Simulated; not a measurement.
# BiBrF3: a trial structure relaxed, part 2 of 3

Where does this trial cell of BiBrF3 go when cell and atoms are let free?

DFT PBE, scalar-relativistic, plane waves, PAW. Earlier steps stand in the parts before.

### Step 3. Full relaxation

File input.yaml:

```yaml
crystal:
  lattice:
    - [4.66709138, 0.0, 0.0]
    - [0.0, 4.66709138, 0.0]
    - [0.0, 0.0, 4.66709138]
  atoms:
    - { symbol: Bi, position: [0.0, 0.0, 0.0] }
    - { symbol: Br, position: [0.5, 0.5, 0.5] }
    - { symbol: F, position: [0.0, 0.5, 0.5] }
    - { symbol: F, position: [0.5, 0.0, 0.5] }
    - { symbol: F, position: [0.5, 0.5, 0.0] }
basis:
  ecutwfc: 420
kpoints:
  mp_grid: { grid: [8, 8, 8] }
hamiltonian:
  xc: pbe
scf:
  occupations: { method: gaussian, width: 0.1 }
output:
  forces: true
  stress: true
  eigenvalues: true
relax:
  adjacent_minimum: "off"
  f_tol: 0.01
  max_steps: 80
  cell: { stress_tol: 0.05 }
```

Launch:

```console
> dft run input.yaml --threads 1 --pin off --max-ram 2048MiB --backend cpu --events-out ev --progress --plain --runs-dir out
```

The log of the run:

```text
Warning: RAYON_NUM_THREADS=1 ignored (pool sized by the plan → 1); use --threads N
Engine: dft, aarch64-unknown-linux-gnu
Pseudopotentials: kind: paw
Pseudopotential: Bi, paw, valence charge 15, recommended cutoff 420 eV (normal), Bi.paw
Pseudopotential: Br, paw, valence charge 7, recommended cutoff 420 eV (normal), Br.paw
Pseudopotential: F, paw, valence charge 7, recommended cutoff 420 eV (normal), F.paw
Functional definition: PBE
  parameter kappa = 0.804
  parameter beta = 0.06672455060314922
  exchange = pbe_x(kappa = kappa, mu = beta*pi^2/3)
  correlation = pbe_c(beta = beta)
Crystal: 5 atoms, lattice volume = 101.657 Å³
Basis set: ecut = 420 eV, 1935 PW (Γ), exchange–correlation on 64×64×64 points (8 copies of the dense FFT grid, shifted against one another)
Bands: 27, of which v1, the nominal top of the filled ones, is band 22 counted from 1 (21 counted from 0)
Symmetry: 48 space group operations
Space group: Pm-3m (ITA 221), of the structure as read, at distance tolerance 4.7e-5 Å
k-points: 35 of 512
Non-local potential: Bi, projectors of the file, l = 0: 2, l = 1: 2, l = 2: 2, l = 3: 2
Non-local potential: Br, projectors of the file, l = 0: 2, l = 1: 2, l = 2: 2
Non-local potential: F, projectors of the file, l = 0: 2, l = 1: 2, l = 2: 1
PAW form: soft (Blöchl's): semilocal exchange-correlation on the pseudo side does not see the compensation charge
PAW one-centre angular grid: Bi, 590 points (default); XC on 64 Gauss nodes
PAW one-centre angular grid: Br, 110 points (default); XC on 64 Gauss nodes
PAW one-centre angular grid: F, 110 points (default); XC on 64 Gauss nodes
Initial density: superposition of atomic densities (neutral atoms: chi_scale 0, normalization atom), corrected by the library's trained network
Initial wavefunctions: pseudopotential atomic-orbital guess
Functional: x = pbe(κ = 0.804, μ = 0.2195149727645171), c = pbe(β = 0.06672455060314922)
SCF iter   1: F=—  HF=-17598.115354 eV  |F-HF|=—  |Δ(HF+E_count)|=         —  Δρ=3.99e-3  dr2=5.99e-2  ethr=1.77e-3  ⟨swp⟩=7.0  Hψ=4629  notcnv=0
preconditioner: auto → Kerker (q_TF=auto, 2.364 Å⁻¹)  [metal: Δε(μ)=0.021 eV  Ē_g=15.205 eV  σ=0.100 eV  W_gap=0.12  n_scr=26 (ndim 8)  ℏωp=24.2 eV  f_vac=0.000  D(μ)=4.60/eV (n_scr^D=32)]
SCF iter   2: F=—  HF=-17598.109675 eV  |F-HF|=—  |Δ(HF+E_count)|=   5.68e-3  Δρ=2.29e-3  dr2=2.09e-2  ethr=1.39e-4  ⟨swp⟩=1.0  Hψ=1226  notcnv=0
SCF iter   3: F=—  HF=-17598.106968 eV  |F-HF|=—  |Δ(HF+E_count)|=   2.71e-3  Δρ=5.58e-4  dr2=1.92e-4  ethr=4.85e-5  ⟨swp⟩=1.5  Hψ=945  notcnv=0
SCF iter   4: F=—  HF=-17598.106962 eV  |F-HF|=—  |Δ(HF+E_count)|=   6.02e-6  Δρ=1.72e-4  dr2=6.60e-5  ethr=4.46e-7  ⟨swp⟩=2.3  Hψ=1709  notcnv=0
SCF iter   5: F=—  HF=-17598.107018 eV  |F-HF|=—  |Δ(HF+E_count)|=   5.68e-5  Δρ=4.02e-5  dr2=2.67e-6  ethr=1.53e-7  ⟨swp⟩=2.0  Hψ=1551  notcnv=0
SCF iter   6: F=—  HF=-17598.107018 eV  |F-HF|=—  |Δ(HF+E_count)|=   4.47e-8  Δρ=1.07e-5  dr2=1.24e-7  ethr=6.21e-9  ⟨swp⟩=2.0  Hψ=1682  notcnv=0
SCF iter   7: F=-17598.107018 eV  HF=-17598.107018 eV  |F-HF|=1.30e-9  |Δ(HF+E_count)|=   4.63e-8  Δρ=3.91e-6  dr2=1.38e-8  ethr=2.33e-10  ⟨swp⟩=8.6  Hψ=4129  notcnv=0
SCF 1 converged in 7 iterations: F = -17598.107018 eV  dr2 = 1.38e-8
relax step   1: F+E_penalty+E_count = -17598.10701839 eV  Δ(F+E_penalty+E_count) = +0.000e0 eV  max|allowed force component| = 2.561e-29 eV/Å  Δτ_max = 0.0000 Å  P = -1.590 GPa  Ω = 101.657 Å³  (7 SCF iters, dr2 threshold 1.00e-7 eV, accepted)
Crystal: 5 atoms, lattice volume = 98.177 Å³
Initial density: handed on by an earlier stage of this run
Initial wavefunctions: those handed on with the density
iter 1 solved again at ethr=3.41e-4 eV; its pass at ethr=3.10e-3 eV (dr2=1.47e-1 eV) is discarded
SCF iter   1: F=—  HF=-17598.147769 eV  |F-HF|=—  |Δ(HF+E_count)|=         —  Δρ=7.17e-3  dr2=1.46e-1  ethr=3.41e-4  ⟨swp⟩=1.1  Hψ=4862  notcnv=0
preconditioner: auto → Kerker (q_TF=auto, 2.378 Å⁻¹)  [metal: Δε(μ)=0.023 eV  Ē_g=15.371 eV  σ=0.100 eV  W_gap=0.13  n_scr=26 (ndim 8)  ℏωp=24.6 eV  f_vac=0.000  D(μ)=6.55/eV (n_scr^D=80)]
SCF iter   2: F=—  HF=-17598.136444 eV  |F-HF|=—  |Δ(HF+E_count)|=   1.13e-2  Δρ=3.33e-3  dr2=4.18e-2  ethr=3.40e-4  ⟨swp⟩=1.0  Hψ=945  notcnv=0
SCF iter   3: F=—  HF=-17598.131273 eV  |F-HF|=—  |Δ(HF+E_count)|=   5.17e-3  Δρ=8.80e-4  dr2=2.05e-3  ethr=9.72e-5  ⟨swp⟩=1.0  Hψ=945  notcnv=0
SCF iter   4: F=—  HF=-17598.131034 eV  |F-HF|=—  |Δ(HF+E_count)|=   2.40e-4  Δρ=1.20e-4  dr2=2.01e-5  ethr=4.76e-6  ⟨swp⟩=1.8  Hψ=1116  notcnv=0
SCF iter   5: F=—  HF=-17598.130946 eV  |F-HF|=—  |Δ(HF+E_count)|=   8.79e-5  Δρ=3.57e-5  dr2=1.55e-6  ethr=4.68e-8  ⟨swp⟩=2.3  Hψ=1687  notcnv=0
SCF iter   6: F=-17598.130946 eV  HF=-17598.130946 eV  |F-HF|=7.57e-9  |Δ(HF+E_count)|=   5.59e-7  Δρ=9.33e-6  dr2=1.34e-7  ethr=1.16e-9  ⟨swp⟩=8.3  Hψ=4661  notcnv=0
SCF 2 converged in 6 iterations: F = -17598.130946 eV  dr2 = 1.34e-7
relax step   2: F+E_penalty+E_count = -17598.13094624 eV  Δ(F+E_penalty+E_count) = -2.393e-2 eV  max|allowed force component| = 9.243e-30 eV/Å  Δτ_max = 0.0000 Å  P = +0.179 GPa  Ω = 98.177 Å³  energy of the carried Pulay correction = +8.055e-3 eV  (6 SCF iters, dr2 threshold 5.00e-7 eV, accepted)
Crystal: 5 atoms, lattice volume = 98.518 Å³
iter 1 solved again at ethr=2.77e-6 eV; its pass at ethr=3.10e-3 eV (dr2=1.19e-3 eV) is discarded
SCF iter   1: F=—  HF=-17598.130584 eV  |F-HF|=—  |Δ(HF+E_count)|=         —  Δρ=6.43e-4  dr2=1.19e-3  ethr=2.77e-6  ⟨swp⟩=2.0  Hψ=4022  notcnv=0
preconditioner: auto → Kerker (q_TF=auto, 2.376 Å⁻¹)  [metal: Δε(μ)=0.017 eV  Ē_g=15.366 eV  σ=0.100 eV  W_gap=0.09  n_scr=26 (ndim 8)  ℏωp=24.5 eV  f_vac=0.000  D(μ)=5.11/eV (n_scr^D=56)]
SCF iter   2: F=—  HF=-17598.130479 eV  |F-HF|=—  |Δ(HF+E_count)|=   1.05e-4  Δρ=3.04e-4  dr2=3.56e-4  ethr=2.76e-6  ⟨swp⟩=1.0  Hψ=945  notcnv=0
SCF iter   3: F=—  HF=-17598.130434 eV  |F-HF|=—  |Δ(HF+E_count)|=   4.44e-5  Δρ=6.87e-5  dr2=8.69e-6  ethr=8.27e-7  ⟨swp⟩=1.0  Hψ=946  notcnv=0
SCF iter   4: F=—  HF=-17598.130326 eV  |F-HF|=—  |Δ(HF+E_count)|=   1.08e-4  Δρ=1.80e-5  dr2=4.19e-7  ethr=2.02e-8  ⟨swp⟩=2.1  Hψ=1492  notcnv=0
iter 5 did not close the SCF: its close was put off for the readings that it lacked (scf_convergence_deferred on its scf_iter line)
SCF iter   5: F=-17598.130326 eV  HF=-17598.130326 eV  |F-HF|=1.21e-8  |Δ(HF+E_count)|=   1.82e-8  Δρ=3.96e-6  dr2=3.03e-8  ethr=9.73e-10  ⟨swp⟩=2.0  Hψ=1380  notcnv=0
SCF iter   6: F=-17598.130326 eV  HF=-17598.130326 eV  |F-HF|=6.26e-10  |Δ(HF+E_count)|=   2.79e-9  Δρ=9.57e-7  dr2=9.70e-10  ethr=7.05e-11  ⟨swp⟩=3.8  Hψ=4267  notcnv=0
SCF 3 converged in 6 iterations: F = -17598.130326 eV  dr2 = 9.70e-10
relax step   3: F+E_penalty+E_count = -17598.13032637 eV  Δ(F+E_penalty+E_count) = +6.199e-4 eV  max|allowed force component| = 5.483e-30 eV/Å  Δτ_max = 0.0000 Å  P = -0.008 GPa  Ω = 98.518 Å³  energy of the carried Pulay correction = +7.253e-3 eV  (6 SCF iters, dr2 threshold 7.99e-8 eV, accepted)
Initial wavefunctions: pseudopotential atomic-orbital guess (no wavefunctions were taken with the density)
iter 1 solved again at ethr=7.27e-8 eV; its pass at ethr=3.10e-3 eV (dr2=3.13e-5 eV) is discarded
SCF iter   1: F=—  HF=-17598.124491 eV  |F-HF|=—  |Δ(HF+E_count)|=         —  Δρ=2.32e-4  dr2=7.92e-6  ethr=7.27e-8  ⟨swp⟩=3.9  Hψ=7920  notcnv=0
preconditioner: auto → Kerker (q_TF=auto, 2.376 Å⁻¹)  [metal: Δε(μ)=0.009 eV  Ē_g=15.365 eV  σ=0.100 eV  W_gap=0.05  n_scr=26 (ndim 8)  ℏωp=24.5 eV  f_vac=0.000  D(μ)=5.24/eV (n_scr^D=56)]
SCF iter   2: F=—  HF=-17598.124458 eV  |F-HF|=—  |Δ(HF+E_count)|=   3.25e-5  Δρ=1.03e-4  dr2=1.28e-6  ethr=1.84e-8  ⟨swp⟩=2.0  Hψ=1507  notcnv=0
SCF iter   3: F=—  HF=-17598.124433 eV  |F-HF|=—  |Δ(HF+E_count)|=   2.58e-5  Δρ=1.94e-5  dr2=1.20e-7  ethr=2.97e-9  ⟨swp⟩=2.0  Hψ=1481  notcnv=0
SCF iter   4: F=—  HF=-17598.124433 eV  |F-HF|=—  |Δ(HF+E_count)|=   7.55e-8  Δρ=1.51e-6  dr2=1.14e-9  ethr=2.79e-10  ⟨swp⟩=2.5  Hψ=1398  notcnv=0
SCF iter   5: F=—  HF=-17598.124433 eV  |F-HF|=—  |Δ(HF+E_count)|=  6.55e-11  Δρ=3.69e-7  dr2=1.05e-10  ethr=2.65e-12  ⟨swp⟩=2.3  Hψ=1380  notcnv=0
SCF iter   6: F=-17598.124433 eV  HF=-17598.124433 eV  |F-HF|=0.00e0  |Δ(HF+E_count)|=  3.64e-12  Δρ=7.36e-8  dr2=6.32e-12  ethr=1.00e-12  ⟨swp⟩=6.7  Hψ=4253  notcnv=0
SCF 4 converged in 6 iterations: F = -17598.124433 eV  dr2 = 6.32e-12
relax step   4: F+E_penalty+E_count = -17598.12443263 eV  Δ(F+E_penalty+E_count) = +5.894e-3 eV  max|allowed force component| = 8.086e-30 eV/Å  Δτ_max = 0.0000 Å  P = -0.141 GPa  Ω = 98.518 Å³  stress off target by 1.41e-1 GPa  SCF on the basis re-selected at this cell (its energy is not comparable with the rows above)  (6 SCF iters)
basis re-selected at this cell: Δ(F+E_penalty+E_count) = +5.894e-3 eV, ΔP = -0.133 GPa vs the last step (what re-selecting the basis moved, of the pressure what is left beyond the Pulay correction that the steps carried, after the strain that the cell walked since its last selection, with what the two solves' SCF thresholds leave and, on support functions, any second-order correction that the steps lacked; it is no measure of the basis error at this ecutwfc). This SCF's stress stands 1.41e-1 GPa from its target on what of the cell is left free (relax.cell.stress_tol is 5.00e-2 GPa) and its largest allowed force component is 8.09e-30 eV/Å (relax.f_tol is 1.00e-2 eV/Å): not within both, so this SCF does not close the relaxation
Crystal: 5 atoms, lattice volume = 98.260 Å³
iter 1 solved again at ethr=1.60e-6 eV; its pass at ethr=3.10e-3 eV (dr2=6.88e-4 eV) is discarded
SCF iter   1: F=—  HF=-17598.125355 eV  |F-HF|=—  |Δ(HF+E_count)|=         —  Δρ=4.86e-4  dr2=6.84e-4  ethr=1.60e-6  ⟨swp⟩=2.0  Hψ=3922  notcnv=0
preconditioner: auto → Kerker (q_TF=auto, 2.377 Å⁻¹)  [metal: Δε(μ)=0.014 eV  Ē_g=15.376 eV  σ=0.100 eV  W_gap=0.08  n_scr=26 (ndim 8)  ℏωp=24.6 eV  f_vac=0.000  D(μ)=5.32/eV (n_scr^D=56)]
SCF iter   2: F=—  HF=-17598.125297 eV  |F-HF|=—  |Δ(HF+E_count)|=   5.75e-5  Δρ=2.31e-4  dr2=2.04e-4  ethr=1.59e-6  ⟨swp⟩=1.0  Hψ=945  notcnv=0
SCF iter   3: F=—  HF=-17598.125272 eV  |F-HF|=—  |Δ(HF+E_count)|=   2.56e-5  Δρ=5.26e-5  dr2=5.65e-6  ethr=4.75e-7  ⟨swp⟩=1.1  Hψ=950  notcnv=0
SCF iter   4: F=—  HF=-17598.125144 eV  |F-HF|=—  |Δ(HF+E_count)|=   1.28e-4  Δρ=9.31e-6  dr2=8.70e-8  ethr=1.31e-8  ⟨swp⟩=2.6  Hψ=1684  notcnv=0
iter 5 did not close the SCF: its close was put off for the readings that it lacked (scf_convergence_deferred on its scf_iter line)
SCF iter   5: F=-17598.125144 eV  HF=-17598.125144 eV  |F-HF|=3.86e-10  |Δ(HF+E_count)|=   1.22e-8  Δρ=2.58e-6  dr2=8.80e-9  ethr=2.02e-10  ⟨swp⟩=2.3  Hψ=1667  notcnv=0
SCF iter   6: F=-17598.125144 eV  HF=-17598.125144 eV  |F-HF|=4.04e-10  |Δ(HF+E_count)|=   2.19e-9  Δρ=6.41e-7  dr2=3.75e-10  ethr=2.05e-11  ⟨swp⟩=3.7  Hψ=3892  notcnv=0
SCF 5 converged in 6 iterations: F = -17598.125144 eV  dr2 = 3.75e-10
relax step   5: F+E_penalty+E_count = -17598.12514361 eV  Δ(F+E_penalty+E_count) = -7.110e-4 eV  max|allowed force component| = 5.811e-30 eV/Å  Δτ_max = 0.0000 Å  P = -0.002 GPa  Ω = 98.260 Å³  energy of the carried Pulay correction = +5.958e-4 eV  (6 SCF iters, dr2 threshold 4.96e-8 eV, accepted)
iter 1 solved again at ethr=4.56e-8 eV; its pass at ethr=3.10e-3 eV (dr2=1.96e-5 eV) is discarded
SCF iter   1: F=—  HF=-17598.124513 eV  |F-HF|=—  |Δ(HF+E_count)|=         —  Δρ=2.82e-5  dr2=1.59e-7  ethr=4.56e-8  ⟨swp⟩=4.1  Hψ=7982  notcnv=0
preconditioner: auto → Kerker (q_TF=auto, 2.377 Å⁻¹)  [metal: Δε(μ)=0.008 eV  Ē_g=15.378 eV  σ=0.100 eV  W_gap=0.05  n_scr=26 (ndim 8)  ℏωp=24.6 eV  f_vac=0.000  D(μ)=5.22/eV (n_scr^D=56)]
SCF iter   2: F=—  HF=-17598.124415 eV  |F-HF|=—  |Δ(HF+E_count)|=   9.78e-5  Δρ=1.22e-5  dr2=2.57e-8  ethr=3.70e-10  ⟨swp⟩=2.7  Hψ=1733  notcnv=0
SCF iter   3: F=—  HF=-17598.124415 eV  |F-HF|=—  |Δ(HF+E_count)|=   2.40e-8  Δρ=4.17e-6  dr2=4.17e-9  ethr=5.97e-11  ⟨swp⟩=2.4  Hψ=1520  notcnv=0
SCF iter   4: F=—  HF=-17598.124415 eV  |F-HF|=—  |Δ(HF+E_count)|=   4.47e-9  Δρ=9.53e-7  dr2=3.13e-10  ethr=9.69e-12  ⟨swp⟩=2.2  Hψ=1534  notcnv=0
iter 5 did not close the SCF: its close was put off for the readings that it lacked (scf_convergence_deferred on its scf_iter line)
SCF iter   5: F=-17598.124415 eV  HF=-17598.124415 eV  |F-HF|=1.09e-11  |Δ(HF+E_count)|=  2.04e-10  Δρ=1.81e-7  dr2=4.19e-11  ethr=1.00e-12  ⟨swp⟩=1.1  Hψ=979  notcnv=0
SCF iter   6: F=-17598.124415 eV  HF=-17598.124415 eV  |F-HF|=0.00e0  |Δ(HF+E_count)|=  7.28e-12  Δρ=5.30e-8  dr2=2.71e-12  ethr=1.00e-12  ⟨swp⟩=4.4  Hψ=4044  notcnv=0
SCF 6 converged in 6 iterations: F = -17598.124415 eV  dr2 = 2.71e-12
relax step   6: F+E_penalty+E_count = -17598.12441482 eV  Δ(F+E_penalty+E_count) = +7.288e-4 eV  max|allowed force component| = 1.449e-29 eV/Å  Δτ_max = 0.0000 Å  P = -0.009 GPa  Ω = 98.260 Å³  stress off target by 9.45e-3 GPa  SCF on the basis re-selected at this cell (its energy is not comparable with the rows above)  (6 SCF iters)
basis re-selected at this cell: Δ(F+E_penalty+E_count) = +7.288e-4 eV, ΔP = -0.007 GPa vs the last step (what re-selecting the basis moved, of the pressure what is left beyond the Pulay correction that the steps carried, after the strain that the cell walked since its last selection, with what the two solves' SCF thresholds leave and, on support functions, any second-order correction that the steps lacked; it is no measure of the basis error at this ecutwfc). This SCF's stress stands 9.45e-3 GPa from its target on what of the cell is left free (relax.cell.stress_tol is 5.00e-2 GPa) and its largest allowed force component is 1.45e-29 eV/Å (relax.f_tol is 1.00e-2 eV/Å): within both
SCF converged after 6 iterations
Free energy (F): -17598.124415 eV
Harris-Foulkes:  -17598.124415 eV  (|F-HF|=0.00e0)
Internal energy: -17598.098291 eV  (E = F + TS)
E sigma→0 (E₀):  -17598.111353 eV
Entropy (-TS):   -0.026124 eV (-5.225 meV/atom)
Fermi energy:    5.691206 eV
--- Per-component energies (eV) ---
  E_band       = -276.334895
  E_kinetic    = 1042.420314
  E_local      = -3516.876402  (includes V_loc(G=0)·N_el)
  E_nonlocal   = 851.179875
  E_hartree    = 1193.246947
  E_xc         = -648.808169
  E_vxc        = -546.166699  (∫ρ·V_xc dr)
  E_paw        = -13508.967680  (= ΣΔE_a)
  E_vpaw       = -493.391439  (= ΣTr[D̂ρ^β])
  E_aug_tail   = 0.005576  (compensation charges beyond the density's cutoff)
  E_ewald      = -3010.298751
  E_smearing   = -0.026124  (= −TS)
  E_closure    = -0.000000  (closes the sum)
  Σ components = -17598.124415   (vs F -17598.124415, Δ=0.00e0)
--- Forces (eV/Å), atoms counted from 1 ---
  atom   1  Bi    -0.00000000    -0.00000000     0.00000000
  atom   2  Br    -0.00000000     0.00000000     0.00000000
  atom   3  F      0.00000000     0.00000000    -0.00000000
  atom   4  F      0.00000000     0.00000000     0.00000000
  atom   5  F     -0.00000000    -0.00000000     0.00000000
  max |Σ_I F_I| component: 1.70e-29 eV/Å
--- Stress (GPa, compression-positive) ---
       -0.009450       0.000000      -0.000000
        0.000000      -0.009450      -0.000000
       -0.000000      -0.000000      -0.009450
  P = ⅓ Tr σ = -0.0095 GPa (-0.095 kbar)
--- Band table (eV; the first three rows and the last of 35) ---
  k-point 0: bands = ["-18.5956", "-18.5956", "-18.5839", "-18.5839", "-18.5839", "-17.4129", "-16.9345", "-16.9345", "-9.0864", "-5.4701", "-1.2415", "-1.2415", "-1.2415", "1.5679", "1.5679", "1.5679", "1.7608", "1.7608", "1.7608", "6.4916", "6.4916", "6.4916", "6.8586", "6.8586", "6.8586", "12.1338", "12.1338"]
  k-point 1: bands = ["-18.5952", "-18.5948", "-18.5841", "-18.5841", "-18.5839", "-17.3957", "-16.9461", "-16.9348", "-9.1471", "-5.4777", "-1.2181", "-1.2181", "-0.9968", "1.5616", "1.5616", "1.6116", "1.7485", "1.7493", "1.7493", "6.1864", "6.4667", "6.4667", "6.4751", "6.8108", "6.8108", "12.2482", "12.3899"]
  k-point 2: bands = ["-18.5943", "-18.5928", "-18.5846", "-18.5846", "-18.5839", "-17.3491", "-16.9789", "-16.9355", "-9.2875", "-5.4939", "-1.1594", "-1.1594", "-0.3323", "1.5258", "1.5258", "1.7180", "1.7187", "1.7385", "1.7385", "5.5142", "5.5864", "6.3978", "6.3978", "6.7108", "6.7108", "12.5502", "12.8169"]
  k-point 34: bands = ["-18.5921", "-18.5921", "-18.5921", "-18.5853", "-18.5853", "-17.0367", "-17.0367", "-17.0367", "-10.2253", "-5.2404", "0.5444", "0.5444", "0.5444", "1.2067", "1.2067", "2.0793", "2.0793", "2.0793", "2.4597", "3.2654", "3.2654", "3.2654", "6.0739", "6.0739", "6.0739", "14.4400", "14.4400"]
--- Relaxed structure (4 steps of the walk, 4 accepted, 2 SCFs on fresh bases) ---
  F+E_penalty+E_count = -17598.12441482 eV   max|allowed force component| = 1.449e-29 eV/Å   (the final SCF, on the basis selected at the relaxed cell)
  cell:  # Å, volume = 98.2604 Å³
    - [4.614515436869422, -2.561637289311929e-34, 2.5679065925163143e-34]
    - [-2.561637289311929e-34, 4.614515436869422, 0.0]
    - [2.5679065925163143e-34, 0.0, 4.614515436869422]
  atoms:
    - { symbol: Bi, position: [-7.844871191292541e-36, -1.719423822748234e-36, 1.8913662050038383e-36] }
    - { symbol: Br, position: [0.5, 0.5, 0.5] }
    - { symbol: F, position: [7.952335180086902e-36, 0.5, 0.5] }
    - { symbol: F, position: [0.5, -4.298559556548798e-37, 0.5] }
    - { symbol: F, position: [0.5, 0.5, 1.7194238226170283e-37] }
```

Run time: 29 s. Hardware: 1 thread of Arm Neoverse V2, shared host; peak memory 0.39 GiB.

Relaxation path:

```
step  energy from step 1 (eV/cell)  largest force component (eV/Å)  pressure (GPa)  volume (Å³)
   1                        0.0000                          0.0000           -1.59       101.66
   2                       -0.0239                          0.0000            0.18        98.18
   3                       -0.0233                          0.0000           -0.01        98.52
   4                       -0.0174                          0.0000           -0.14        98.52
   5                       -0.0181                          0.0000            0.00        98.26
   6                       -0.0174                          0.0000           -0.01        98.26
```

Step 1 is the start. Steps 4, 6 each repeat the geometry before them on a plane-wave basis chosen anew, so the energy can jump there without any move.

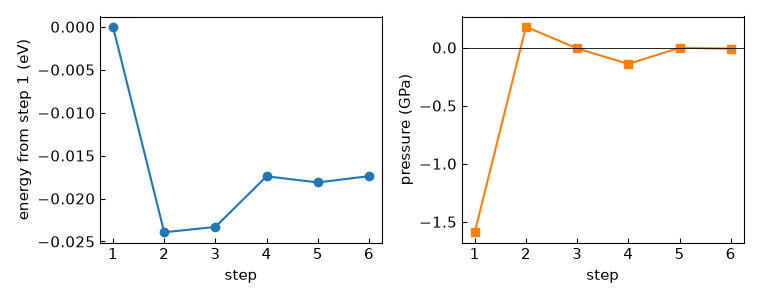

Energy and pressure along the relaxation.

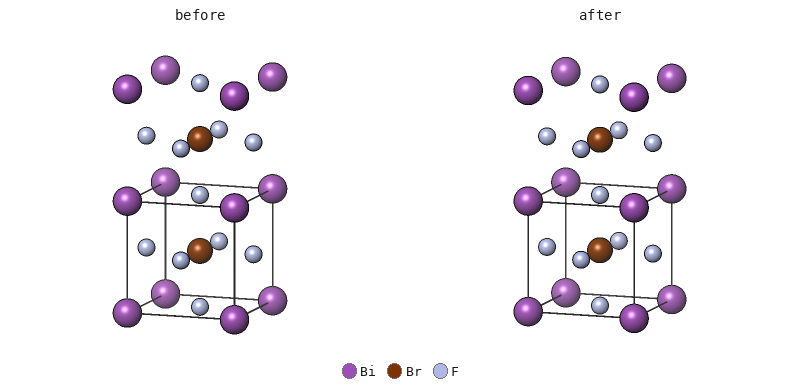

The structure before (left) and after (right) the relaxation, drawn at the same scale. The change is too small to see at this scale.

|  | before | after | change |
| --- | --- | --- | --- |
| a (Å) | 4.667 | 4.615 | -1.1 % |
| b (Å) | 4.667 | 4.615 | -1.1 % |
| c (Å) | 4.667 | 4.615 | -1.1 % |
| volume (Å³/atom) | 20.33 | 19.65 | -3.3 % |
| shortest distance (Å) | 2.334 | 2.307 | -1.1 % |
| space group (0.01 Å) | Pm-3m | Pm-3m | same |

The run keeps the 48 symmetry operations of the start, so it could not have lowered the symmetry.

[end of part 2 of 3]
